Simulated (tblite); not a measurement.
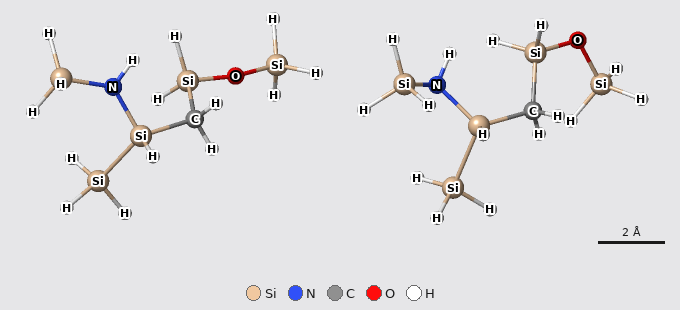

Two geometries of CH15NOSi5, drawn at one scale. One is the start of a relaxation, the other its converged end. The picture is a ball-and-stick view, seen at a tilt.

These are results of GFN2-xTB geometry optimisation, gas phase (tblite 0.8.0), not measurements. 

Which of the two is the end point?

Answer. The left one is the relaxed one. Over 213 geometry steps the energy falls by 132.9 kJ/mol. The largest moves after the best rigid fit, 2.03 Å, are those of H atoms. Largest moves by element: H 2.03 Å, N 1.14 Å, O 1.11 Å, Si 1.05 Å, C 0.48 Å. Near-neighbour distances that change, for instance: Si–Si 2.870 → 3.216 Å, O–Si 1.700 → 1.614 Å, Si–Si 2.235 → 2.304 Å, N–Si 1.797 → 1.740 Å. Bond angles that change, for instance: Si–O–Si 115.2° → 167.0°, Si–N–Si 107.2° → 129.6°, N–Si–C 113.3° → 105.5°. Among other motions, groups turn about C–Si by about 60°, Si–Si by about 20°. The run took 5 s on 1 thread of Arm Neoverse N1 (shared host).
